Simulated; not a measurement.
# Simulated STM of Ni(110)-(2x1)-O added row

Wanted: filled- and empty-state images of Ni(110)-(2x1)-O added row.

Program: an electronic-structure code. Level of theory: plane-wave DFT, r2SCAN, built-in PAW, in the first sound run; inputs show where later runs differ. Results are calculated unless marked as measured.

## 1. Set-up

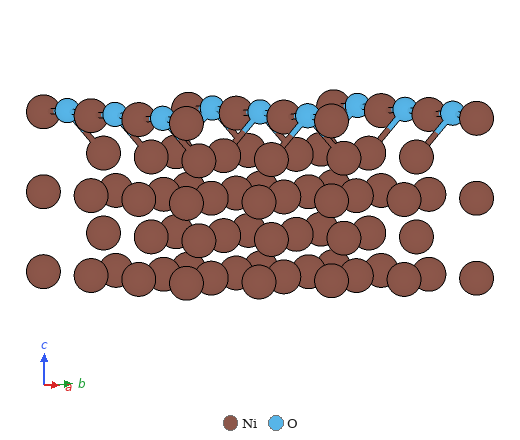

The cell as given, from the side, with the c axis up (nickel brown, oxygen blue). 3×2×1 cells are drawn. Some periodic images of atoms are drawn too.

The cell holds 10 atoms: 9 Ni and 1 O. Its edges and angles: a = 3.520 Å, b = 4.978 Å, c = 22.078 Å, α = 90.0°, β = 90.0°, γ = 90.0°. Vacuum lies along c.

## 2. Relaxation

The structure is relaxed first, because levels and dipoles at a surface follow the positions of the outer atoms.

The input, input.yaml:

```yaml
crystal:
  lattice:
    - [3.52, 0.0, 0.0]
    - [0.0, 4.9780317396, 0.0]
    - [0.0, 0.0, 22.0780317396]
  atoms:
    - { symbol: Ni, position: [0.0, 0.0, 0.3849980877], spin: 0.7 }
    - { symbol: Ni, position: [0.0, 0.5, 0.3849980877], spin: 0.7 }
    - { symbol: Ni, position: [0.5, 0.25, 0.4413666965], spin: 0.7 }
    - { symbol: Ni, position: [0.5, 0.75, 0.4413666965], spin: 0.7 }
    - { symbol: Ni, position: [0.0, 0.0, 0.4977353054], spin: 0.7 }
    - { symbol: Ni, position: [0.0, 0.5, 0.4977353054], spin: 0.7 }
    - { symbol: Ni, position: [0.5, 0.25, 0.5541039142], spin: 0.7 }
    - { symbol: Ni, position: [0.5, 0.75, 0.5541039142], spin: 0.7 }
    - { symbol: Ni, position: [0.0, 0.0, 0.610472523], spin: 0.7 }
    - { symbol: O, position: [0.5, 0.0, 0.6150019123] }
magnetization:
  spin_polarized: true
kpoints:
  mp_grid: { grid: [8, 6, 1] }
hamiltonian:
  xc: r2scan
scf:
  occupations: { method: fermi_dirac, width: 0.1 }
  convergence: { dr2_threshold: 1.0e-08 }
efield:
  axis: 3
  dipole_correction: true
  ramp_position: 0.97
  ramp_width: 0.06
relax:
  f_tol: 0.015
  max_steps: 90
  constraints: [{ sites: [0, 1, 2, 3] }]
output:
  write_potential: true
  write_density: true
  volumetric_format: npy
```

Started as:

```bash
dft run input.yaml --threads 4 --pin off --max-ram 12288MiB --backend cpu --events-out ev --progress --plain --runs-dir out
```

Numbers of over 12 decimals in the logs are rounded to 6 here.

The program printed:

```text
Engine: dft, aarch64-unknown-linux-gnu
Pseudopotentials: kind: paw
Pseudopotential: Ni, paw, valence charge 18, recommended cutoff 500 eV (meta_gga), Ni.paw
Pseudopotential: O, paw, valence charge 6, recommended cutoff 500 eV (meta_gga), O.paw
Functional definition: r2SCAN
  parameter k0 = 0.174
  parameter k1 = 0.065
  parameter a1 = 4.9479
  exchange = r2scan_x(k0 = k0, k1 = k1, a1 = a1)
  correlation = r2scan_c
Crystal: 10 atoms, lattice volume = 386.866 Å³
Basis set: ecut = 500 eV, 9835 PW (Γ), exchange–correlation on 108×160×648 points (64 copies of the dense FFT grid, shifted against one another)
Bands: 105, of which v1, the nominal top of the filled ones, is band 84 counted from 1 (83 counted from 0)
Symmetry: 4 space group operations
k-points: 20 of 48
Non-local potential: Ni, projectors of the file, l = 0: 3, l = 1: 2, l = 2: 3, l = 3: 1
Non-local potential: O, projectors of the file, l = 0: 2, l = 1: 2, l = 2: 1
PAW form: soft (Blöchl's): semilocal exchange-correlation on the pseudo side does not see the compensation charge
PAW frozen core: Ni, regenerated for the run's functional (the file was generated under x = pbe(κ = 0.804, μ = 0.219515), c = pbe(β = 0.066725))
PAW frozen core: O, regenerated for the run's functional (the file was generated under x = pbe(κ = 0.804, μ = 0.219515), c = pbe(β = 0.066725))
PAW one-centre angular grid: Ni, 590 points (default); XC on 160 Gauss nodes
PAW one-centre angular grid: O, 302 points (default); XC on 160 Gauss nodes
Initial density: superposition of atomic densities (neutral atoms: chi_scale 0, normalization atom)
Starting moments: Σ|m| = 6.3 μB on 9 of 10 sites
Initial wavefunctions: pseudopotential atomic-orbital guess
Functional: x = r2scan, c = r2scan; τ floored in thin density (d = 2e-4 eV/Å³)
SCF iter   1: F=—  HF=-53159.700726 eV  |F-HF|=—  |Δ(HF+E_count)|=         —  Δρ=2.91e-2 (↑2.91e-2 ↓2.69e-2)  dr2=1.19e1  dr2_τ=1.35e-1  dr2_m=1.33e0  M=7.432 μB ∫|m|=7.839 μB  β_m=1.00  ethr=3.10e-3  p=0.000 e·Å  D=2.39e-8 V/Å  ΔV_dip=-0.00 eV  dr2_dipole=5.35e-2  V_vac-E_F(+/−)=7.27/7.27 eV  ⟨swp⟩=9.5  Hψ=21222  notcnv=0  defer=169
Mixer restart at iter 1: flushing history
efield: sawtooth ramp at fractional position 0.9700 (set: `efield.ramp_position`, or a place that a band, a saddle search or an elastic batch's reference lends), width 0.0600; the density the first Hamiltonian is built on has a dipole p = 0.000 e·Å; the dipole correction subtracts the counter field D = 2.39e-8 V/Å, which shifts the + side's vacuum level by -0.00 eV against the − side's; the planar-averaged density in the ramp window peaks in size at 1.2e-7 e/Å³
preconditioner: auto → LDOS  [metal: Δε(μ)=0.005 eV  Ē_g=7.873 eV  σ=0.100 eV  W_gap=0.01  n_scr=96 (ndim 8)  ℏωp=18.5 eV  f_vac=0.649  D(μ)=18.91/eV (n_scr^D=174)]
spin=Collinear: LDOS preconditioning applied to the charge; magnetization (m = ρ↑ − ρ↓) channel mixes plain (no charge-response kernel on spin).
SCF iter   2: F=—  HF=-53162.317771 eV  |F-HF|=—  |Δ(HF+E_count)|=    2.62e0  Δρ=1.80e-2 (↑1.80e-2 ↓1.51e-2)  dr2=4.02e0  dr2_τ=1.95e-2  dr2_m=4.45e-2  M=7.368 μB ∫|m|=8.188 μB  β_m=1.00  ethr=3.10e-3  p=0.035 e·Å  D=1.65e-2 V/Å  ΔV_dip=-0.36 eV  dr2_dipole=2.44e-5  V_vac-E_F(+/−)=5.89/6.26 eV  ⟨swp⟩=3.0  Hψ=7556  notcnv=0  defer=298  κ⁻¹=1.0e0(r=1)
SCF iter   3: F=—  HF=-53166.846099 eV  |F-HF|=—  |Δ(HF+E_count)|=    4.53e0  Δρ=9.33e-3 (↑9.33e-3 ↓8.20e-3)  dr2=1.05e0  dr2_τ=7.59e-3  dr2_m=1.72e-2  M=7.408 μB ∫|m|=8.555 μB  β_m=1.00  ethr=2.39e-3  p=0.049 e·Å  D=2.28e-2 V/Å  ΔV_dip=-0.50 eV  dr2_dipole=2.85e-2  V_vac-E_F(+/−)=5.00/5.51 eV  ⟨swp⟩=3.3  Hψ=6438  notcnv=0  defer=310  κ⁻¹=1.6e-1(r=2)
SCF iter   4: F=—  HF=-53169.343849 eV  |F-HF|=—  |Δ(HF+E_count)|=    2.50e0  Δρ=4.95e-3 (↑4.42e-3 ↓4.95e-3)  dr2=4.03e-1  dr2_τ=2.23e-3  dr2_m=3.73e-3  M=7.366 μB ∫|m|=8.716 μB  β_m=1.00  ethr=6.25e-4  p=0.042 e·Å  D=1.97e-2 V/Å  ΔV_dip=-0.44 eV  dr2_dipole=5.55e-2  V_vac-E_F(+/−)=4.50/4.93 eV  ⟨swp⟩=3.2  Hψ=7339  notcnv=0  defer=310  κ⁻¹=1.4e-2(r=3)
SCF iter   5: F=—  HF=-53170.255003 eV  |F-HF|=—  |Δ(HF+E_count)|=   9.11e-1  Δρ=2.50e-3 (↑2.38e-3 ↓2.50e-3)  dr2=1.43e-1  dr2_τ=9.80e-4  dr2_m=1.12e-3  M=7.327 μB ∫|m|=8.750 μB  β_m=1.00  ethr=2.40e-4  p=0.022 e·Å  D=1.04e-2 V/Å  ΔV_dip=-0.23 eV  dr2_dipole=3.57e-2  V_vac-E_F(+/−)=4.49/4.72 eV  ⟨swp⟩=2.1  Hψ=7337  notcnv=0  defer=310  κ⁻¹=4.5e-3(r=4)
SCF iter   6: F=—  HF=-53170.514120 eV  |F-HF|=—  |Δ(HF+E_count)|=         —  Δρ=2.43e-3 (↑1.08e-3 ↓2.43e-3)  dr2=4.87e-2  dr2_τ=1.35e-4  dr2_m=4.79e-3  M=7.213 μB ∫|m|=8.706 μB  β_m=1.00  ethr=8.54e-5  p=0.002 e·Å  D=9.94e-4 V/Å  ΔV_dip=-0.02 eV  dr2_dipole=1.26e-2  V_vac-E_F(+/−)=4.47/4.49 eV  ⟨swp⟩=2.4  Hψ=6662  notcnv=0  defer=323  κ⁻¹=4.5e-3(r=4)
SCF iter   7: F=—  HF=-53170.524581 eV  |F-HF|=—  |Δ(HF+E_count)|=   1.05e-2  Δρ=1.24e-3 (↑8.98e-4 ↓1.24e-3)  dr2=2.07e-2  dr2_τ=4.74e-5  dr2_m=4.43e-4  M=7.203 μB ∫|m|=8.692 μB  β_m=1.00  ethr=2.90e-5  p=-0.004 e·Å  D=-1.86e-3 V/Å  ΔV_dip=0.04 eV  dr2_dipole=5.16e-3  V_vac-E_F(+/−)=4.48/4.44 eV  ⟨swp⟩=1.8  Hψ=4932  notcnv=0  defer=326  κ⁻¹=1.5e-3(r=5)
SCF iter   8: F=—  HF=-53170.539228 eV  |F-HF|=—  |Δ(HF+E_count)|=   1.46e-2  Δρ=7.47e-4 (↑5.68e-4 ↓7.47e-4)  dr2=2.27e-3  dr2_τ=2.52e-5  dr2_m=1.72e-4  M=7.189 μB ∫|m|=8.679 μB  β_m=1.00  ethr=1.23e-5  p=-0.013 e·Å  D=-6.23e-3 V/Å  ΔV_dip=0.14 eV  dr2_dipole=5.44e-4  V_vac-E_F(+/−)=4.46/4.32 eV  ⟨swp⟩=2.0  Hψ=7905  notcnv=0  defer=327  κ⁻¹=3.6e-4(r=6)
SCF iter   9: F=—  HF=-53170.541081 eV  |F-HF|=—  |Δ(HF+E_count)|=   1.85e-3  Δρ=6.64e-4 (↑4.18e-4 ↓6.64e-4)  dr2=9.44e-4  dr2_τ=1.50e-5  dr2_m=9.03e-5  M=7.177 μB ∫|m|=8.660 μB  β_m=1.00  ethr=1.35e-6  p=-0.018 e·Å  D=-8.59e-3 V/Å  ΔV_dip=0.19 eV  dr2_dipole=8.71e-5  V_vac-E_F(+/−)=4.47/4.28 eV  ⟨swp⟩=2.0  Hψ=7783  notcnv=0  defer=327  κ⁻¹=3.2e-5(r=7)
SCF iter  10: F=—  HF=-53170.543740 eV  |F-HF|=—  |Δ(HF+E_count)|=   2.66e-3  Δρ=6.29e-4 (↑3.81e-4 ↓6.29e-4)  dr2=8.24e-4  dr2_τ=1.03e-5  dr2_m=7.64e-5  M=7.176 μB ∫|m|=8.656 μB  β_m=1.00  ethr=5.62e-7  p=-0.020 e·Å  D=-9.57e-3 V/Å  ΔV_dip=0.21 eV  dr2_dipole=1.40e-5  V_vac-E_F(+/−)=4.47/4.26 eV  ⟨swp⟩=2.0  Hψ=7308  notcnv=0  defer=327  κ⁻¹=7.9e-6(r=8)
SCF iter  11: F=—  HF=-53170.548983 eV  |F-HF|=—  |Δ(HF+E_count)|=   5.24e-3  Δρ=5.36e-4 (↑2.92e-4 ↓5.36e-4)  dr2=5.80e-4  dr2_τ=5.64e-6  dr2_m=6.76e-5  M=7.179 μB ∫|m|=8.652 μB  β_m=1.00  ethr=4.90e-7  p=-0.022 e·Å  D=-1.04e-2 V/Å  ΔV_dip=0.23 eV  dr2_dipole=5.39e-6  V_vac-E_F(+/−)=4.48/4.25 eV  ⟨swp⟩=2.4  Hψ=7736  notcnv=0  defer=327  κ⁻¹=6.0e-6(r=8)
[...]
iter 3 met the thresholds in force, and the SCF goes on: an eigenvalue changes by 9.42 meV, over its tolerance of 3.16 meV (output.eigenvalues, Limitations)
SCF iter   3: F=-53170.802223 eV  HF=-53170.802223 eV  |F-HF|=4.06e-9  |Δ(HF+E_count)|=   1.88e-9  Δρ=8.01e-7 (↑2.74e-7 ↓8.01e-7)  dr2=2.99e-9  dr2_τ=9.18e-12  dr2_m=3.67e-10  M=7.283 μB ∫|m|=8.799 μB  β_m=1.00  ethr=1.00e-12  p=-0.065 e·Å  D=-3.05e-2 V/Å  ΔV_dip=0.67 eV  dr2_dipole=2.06e-10  V_vac-E_F(+/−)=4.85/4.18 eV  ⟨swp⟩=6.7  Hψ=24295  notcnv=0
Mixer restart at iter 3: flushing history
SCF iter   4: F=-53170.802223 eV  HF=-53170.802223 eV  |F-HF|=3.81e-9  |Δ(HF+E_count)|=   7.52e-9  Δρ=5.85e-7 (↑1.41e-7 ↓5.85e-7)  dr2=3.95e-9  dr2_τ=3.81e-12  dr2_m=2.63e-10  M=7.283 μB ∫|m|=8.799 μB  β_m=1.00  ethr=1.00e-12  p=-0.065 e·Å  D=-3.05e-2 V/Å  ΔV_dip=0.67 eV  dr2_dipole=1.12e-9  V_vac-E_F(+/−)=4.85/4.18 eV  ⟨swp⟩=2.0  Hψ=7573  notcnv=0  κ⁻¹=1.0e0(r=1)
SCF iter   5: F=-53170.802223 eV  HF=-53170.802223 eV  |F-HF|=1.21e-8  |Δ(HF+E_count)|=  3.35e-10  Δρ=1.65e-6 (↑3.09e-7 ↓1.65e-6)  dr2=1.40e-8  dr2_τ=2.59e-11  dr2_m=1.71e-9  M=7.283 μB ∫|m|=8.799 μB  β_m=1.00  ethr=1.00e-12  p=-0.065 e·Å  D=-3.05e-2 V/Å  ΔV_dip=0.67 eV  dr2_dipole=7.54e-12  V_vac-E_F(+/−)=4.85/4.18 eV  ⟨swp⟩=1.6  Hψ=4426  notcnv=0  κ⁻¹=3.0e-2(r=2)
SCF iter   6: F=-53170.802223 eV  HF=-53170.802223 eV  |F-HF|=1.22e-8  |Δ(HF+E_count)|=  2.91e-11  Δρ=1.19e-6 (↑1.28e-7 ↓1.19e-6)  dr2=1.11e-8  dr2_τ=1.44e-11  dr2_m=1.07e-9  M=7.283 μB ∫|m|=8.799 μB  β_m=1.00  ethr=1.00e-12  p=-0.065 e·Å  D=-3.05e-2 V/Å  ΔV_dip=0.67 eV  dr2_dipole=1.89e-9  V_vac-E_F(+/−)=4.85/4.18 eV  ⟨swp⟩=1.1  Hψ=4209  notcnv=0  κ⁻¹=2.0e-3(r=3)
SCF iter   7: F=-53170.802223 eV  HF=-53170.802223 eV  |F-HF|=1.30e-8  |Δ(HF+E_count)|=  3.64e-10  Δρ=1.30e-6 (↑1.98e-7 ↓1.30e-6)  dr2=1.23e-8  dr2_τ=1.66e-11  dr2_m=1.15e-9  M=7.283 μB ∫|m|=8.799 μB  β_m=1.00  ethr=1.00e-12  p=-0.065 e·Å  D=-3.05e-2 V/Å  ΔV_dip=0.67 eV  dr2_dipole=1.42e-9  V_vac-E_F(+/−)=4.85/4.18 eV  ⟨swp⟩=1.0  Hψ=4200  notcnv=0  κ⁻¹=9.1e-4(r=4)
SCF iter   8: F=-53170.802223 eV  HF=-53170.802223 eV  |F-HF|=1.01e-8  |Δ(HF+E_count)|=  3.27e-10  Δρ=1.27e-6 (↑1.93e-7 ↓1.27e-6)  dr2=1.04e-8  dr2_τ=1.57e-11  dr2_m=1.09e-9  M=7.283 μB ∫|m|=8.799 μB  β_m=1.00  ethr=1.00e-12  p=-0.065 e·Å  D=-3.05e-2 V/Å  ΔV_dip=0.67 eV  dr2_dipole=9.83e-10  V_vac-E_F(+/−)=4.85/4.18 eV  ⟨swp⟩=1.6  Hψ=4426  notcnv=0  κ⁻¹=3.4e-4(r=5)
SCF iter   9: F=-53170.802223 eV  HF=-53170.802223 eV  |F-HF|=1.61e-9  |Δ(HF+E_count)|=  5.97e-10  Δρ=6.26e-7 (↑1.83e-7 ↓6.26e-7)  dr2=2.21e-9  dr2_τ=4.03e-12  dr2_m=1.86e-10  M=7.283 μB ∫|m|=8.799 μB  ethr=1.00e-12  p=-0.065 e·Å  D=-3.05e-2 V/Å  ΔV_dip=0.67 eV  dr2_dipole=1.59e-11  V_vac-E_F(+/−)=4.85/4.18 eV  ⟨swp⟩=8.2  Hψ=31716  notcnv=0
SCF 7 converged in 9 iterations: F = -53170.802223 eV  dr2 = 2.21e-9
NSCF: frozen V_eff on 20 k-points
the band table was solved once a step of the walk had ended and its energy, with any forces and stress, was formed, with the checks that follow a solve (14260 applications of the Hamiltonian). They found nothing against the state; the energy, forces and stress were not computed again (output.eigenvalues in the input reference)
WARN: The output density's exchange-correlation potential varies sharply where the density is thin. Do not read a vacuum level from v_tot or v_xc, or from such a field of the output density. On a cell that repeats whose density bears no net charge and no dipole along the vacuum's axis use v_es (v_loc + v_h of the components); under efield.dipole_correction with no amplitude use v_es + v_field, which holds any externa [...]
SCF converged after 9 iterations
Stability not checked: this state was not tested for a lower state beside it, because the mixer in use, unlike msr1, does not test its closes by its own steps (another_mixer; see scf.mixing.algorithm and scf.lower_state_search)
an eigenvalue changed by more than its tolerance at an iteration that met the thresholds in force, so the SCF went on 2 times, its first undamped step at iteration 3: the last check found none over its tolerance
Magnetization: 7.2830 μB (87.6415 up, 80.3585 down)
Absolute magnetization: 8.8076 μB (∫|ρ↑−ρ↓|, with the PAW one-centre terms)
Spin contamination: 0.2310 ħ² per cell (⟨S²⟩ above its minimum at these occupations)
Per-site moments (μB) at R_I (Å): [(0.931273, 0.978972), (0.994879, 1.005577), (0.784285, 0.988421), (0.784285, 0.988421), (0.893725, 0.978972), (0.849498, 1.005577), (0.851684, 0.813177), (0.851684, 0.813177), (0.689745, 0.735552), (0.186229, 0.735552)]
Free energy (F): -53170.802223 eV
Harris-Foulkes:  -53170.802223 eV  (|F-HF|=1.61e-9)
Internal energy: -53170.461927 eV  (E = F + TS)
E sigma→0 (E₀):  -53170.632075 eV
Entropy (-TS):   -0.340296 eV (-34.030 meV/atom)
Fermi energy:    1.484688 eV
Dipole field:    D = -0.030468 V/Å  (p = -0.065139 e·Å, saw-weighted, corrected)
Work function:   Φ+ = 4.8522 eV   Φ− = 4.1796 eV
Levels:          The Fermi level and band energies are counted from a zero that moves with the ramp; work functions are not
--- Per-component energies (eV) ---
  E_band       = -5521.629895
  E_kinetic    = 2704.580734
  E_local      = -324741.911386  (includes V_loc(G=0)·N_el)
  E_nonlocal   = 5837.362466
  E_hartree    = 158426.056802
  E_xc         = -770.840238
  E_vxc        = -1141.425159  (∫ρ·V_xc dr)
  E_paw        = -14976.552731  (= ΣΔE_a)
  E_vpaw       = -5114.949976  (= ΣTr[D̂ρ^β])
  E_aug_tail   = 0.003087  (compensation charges beyond the density's cutoff)
  E_vtau       = 83.981068  (kinetic-family band-sum trace: ∫τ·v_τ [+ j·A + Jᵃ·Aᵃ] dr)
  E_efield     = 0.000992  (sawtooth field / dipole correction)
  E_vefield    = -1.386235  (∫n·V_field dr)
  E_ewald      = 120353.570904
  E_core_change = -2.732558  (= ΣΔE_core)
  E_smearing   = -0.340296  (= −TS)
  E_closure    = -0.000000  (closes the sum)
  Σ components = -53170.802223   (vs F -53170.802223, Δ=0.00e0)
--- Forces (eV/Å), atoms counted from 1 ---
  atom   1  Ni     0.00000000     0.00000000     0.59594328
  atom   2  Ni     0.00000000     0.00000000     0.80597854
  atom   3  Ni     0.00000000     0.16464513    -0.70167116
  atom   4  Ni     0.00000000    -0.16464513    -0.70167116
  atom   5  Ni     0.00000000     0.00000000    -0.00043677
  atom   6  Ni     0.00000000     0.00000000    -0.00024272
  atom   7  Ni     0.00000000     0.00108559    -0.00003272
  atom   8  Ni     0.00000000    -0.00108559    -0.00003272
  atom   9  Ni     0.00000000     0.00000000     0.00143894
  atom  10  O      0.00000000     0.00000000     0.00074011
  max |Σ_I F_I| component: 1.36e-5 eV/Å
--- Band table (eV; the first three rows and the last of 40) ---
  k-point 0 ↑: bands = [... 80 lower, 0.3535, 0.3989, 0.4199, 0.4425, 0.5222, 0.5464, 0.6800, 2.0384, ... 17 higher]
  k-point 1 ↑: bands = [... 80 lower, 0.3308, 0.3460, 0.3740, 0.4110, 0.4603, 0.5789, 0.6369, 1.1604, ... 17 higher]
  k-point 2 ↑: bands = [... 80 lower, 0.2352, 0.3205, 0.3215, 0.3619, 0.3795, 0.4039, 0.5786, 0.6096, ... 17 higher]
  k-point 19 ↓: bands = [... 80 lower, 1.4106, 1.7903, 1.8600, 1.9120, 1.9212, 2.0379, 2.1996, 2.2579, ... 17 higher]
--- Relaxed structure (6 steps of the walk, 6 accepted, 0 SCFs on fresh bases) ---
  F+E_penalty+E_count = -53170.80222271 eV   max|allowed force component| = 1.451e-3 eV/Å
  atoms:
    - { symbol: Ni, position: [0.0, 0.0, 0.3849980877] }
    - { symbol: Ni, position: [0.0, 0.5, 0.3849980877] }
    - { symbol: Ni, position: [0.5, 0.25, 0.441367] }
    - { symbol: Ni, position: [0.5, 0.750000, 0.441367] }
    - { symbol: Ni, position: [0.0, 0.0, 0.492493] }
    - { symbol: Ni, position: [0.0, 0.5, 0.495414] }
    - { symbol: Ni, position: [0.5, 0.253881, 0.549895] }
    - { symbol: Ni, position: [0.5, 0.746119, 0.549895] }
    - { symbol: Ni, position: [0.0, 0.0, 0.605447] }
    - { symbol: O, position: [0.5, 0.0, 0.618421] }
```

Elapsed: 31 min, on 4 threads of Arm Neoverse V1, shared host; peak memory 3.1 GiB.

The steps of the relaxation:

```csv
step,energy less that of the first step (eV),largest force component (eV/Å)
1,0.0000,1.7917
2,-0.1011,1.4025
3,-0.2177,0.4516
4,-0.2367,0.0897
5,-0.2380,0.0173
6,-0.2381,0.0015
```

The run keeps the 4 symmetry operations that it works with, so distortions that break them were not tested.

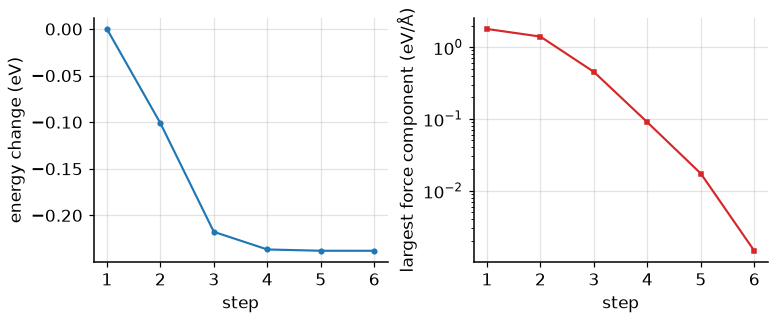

Energy and largest force along the relaxation.

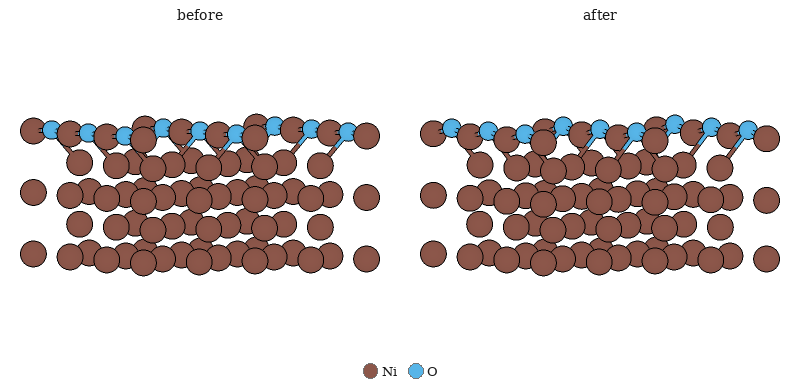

The structure before and after the relaxation, drawn at the same scale.

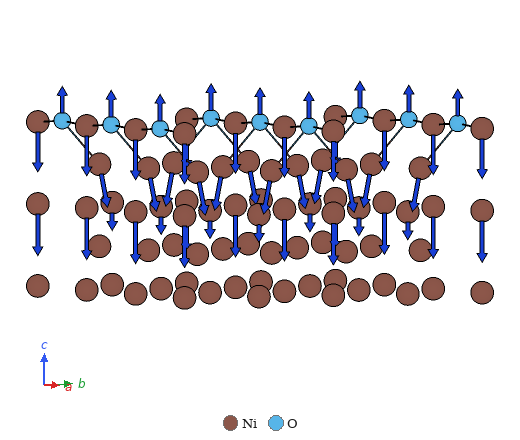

Displacements in the relaxation, exaggerated; the longest in the cell stands for 0.12 Å. 3×2×1 cells are drawn. Some periodic images of atoms are drawn too.

The atoms that moved most (Å):

```csv
atom,dx,dy,dz,length
Ni5,0.000,0.000,-0.116,0.116
Ni9,0.000,0.000,-0.111,0.111
Ni7,0.000,0.019,-0.093,0.095
Ni8,0.000,-0.019,-0.093,0.095
O10,0.000,0.000,0.075,0.075
Ni6,0.000,0.000,-0.051,0.051
```

Numbers from this step:

```
energy at zero smearing        : -53170.6321 eV
total moment                   : 7.283 μB
work function, upper face      : 4.852 eV
work function, lower face      : 4.180 eV
dipole along the normal        : -0.06514 e·Å
step between the vacuum levels : 0.6727 eV
```

Site moment by atom:

```csv
atom,site moment (μB)
Ni1,0.931
Ni2,0.995
Ni3,0.784
Ni4,0.784
Ni5,0.894
Ni6,0.849
Ni7,0.852
Ni8,0.852
Ni9,0.690
O10,0.186
```

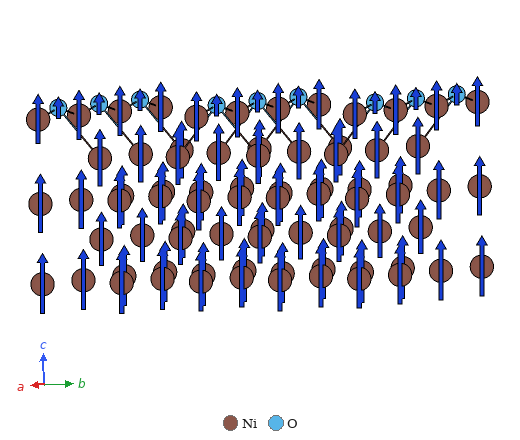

Site moment as arrows, the longest 0.995 μB. Up and down stand for the sign. Arrows give size and sign along the axis of quantisation, drawn up and down the page. Each arrow also spans its atom, so small moments look longer than they are. 3×2×1 cells are drawn. Some periodic images of atoms are drawn too.

The relaxation took 6 steps and lowered the energy by 0.24 eV; the largest force on the free atoms ends at 0.0015 eV/Å.

The work function of the upper face is 4.85 eV.

(Continued in part 2 of 4.)

[Logs are printed without paths, hosts, clocks, repeated set-up lines and the standing remarks that a program may print on its own settings, such as how far it seeks lower states.]

[Hosts, paths, dates, database ids (printed as entryN), source tags and the programs' standing remarks are cut or masked in the printed files.]
